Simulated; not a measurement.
| atom | x (Å) | y (Å) | z (Å) |
| --- | --- | --- | --- |
| C | -1.0162 | 1.5187 | -0.2992 |
| Si | -0.0842 | 0.4759 | 0.8012 |
| Si | -0.0717 | -1.9066 | 0.6956 |
| O | 1.6255 | -2.2943 | 0.2595 |
| H | -1.1528 | 2.5802 | -0.0789 |
| H | -1.4519 | 1.2001 | -1.2469 |
| H | 2.1514 | -1.5740 | -0.1313 |

The highest occupied orbital lies above zero, a sign that basis and functional describe the outermost electron poorly.

The calculation used RKS PBE0/6-31G.

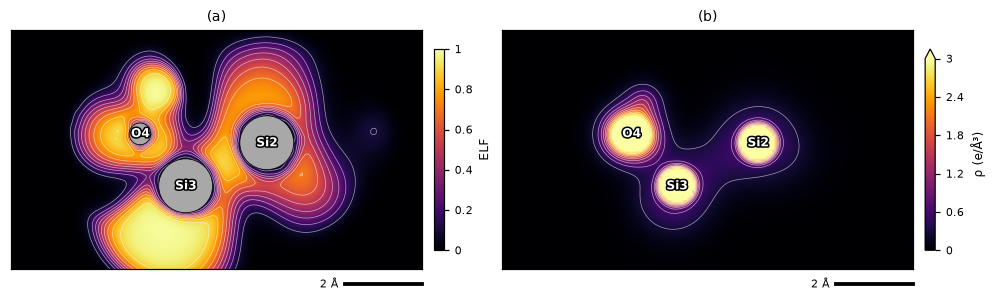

CH₃OSi₂ (SMILES [CH2-][Si]#[Si]O) (charge −1). (a) electron localisation function; (b) total electron density on the plane of atoms Si2, Si3 and O4. Grey discs cover the atomic cores in the ELF map.

Describe what can be read from this map.

Answer. Atoms in the plane: Si and O.
Si–O (1.79 Å): ρ is about 0.72 e/Å³ halfway; the ELF peaks at about 0.85 between the atoms: a polar covalent bond.
Si–Si (2.38 Å): the density is about 0.47 e/Å³ at the midpoint; the ELF peaks at about 0.90 between the atoms: a covalent bond.
The ELF also peaks beside Si3, O4 and Si2, away from the bonds: lone-pair regions.

Time and hardware: the PBE0/6-31G relaxation behind this (7 atoms in its input) took 27 s of wall time on one thread of Arm Neoverse V2, with a peak memory of 0.12 GiB. The command was `dft run input.yaml --threads 1 --pin off --max-ram 2048MiB --backend cpu --events-out ev --progress --plain --runs-dir out`. The host was shared with other jobs. The program was a development build.
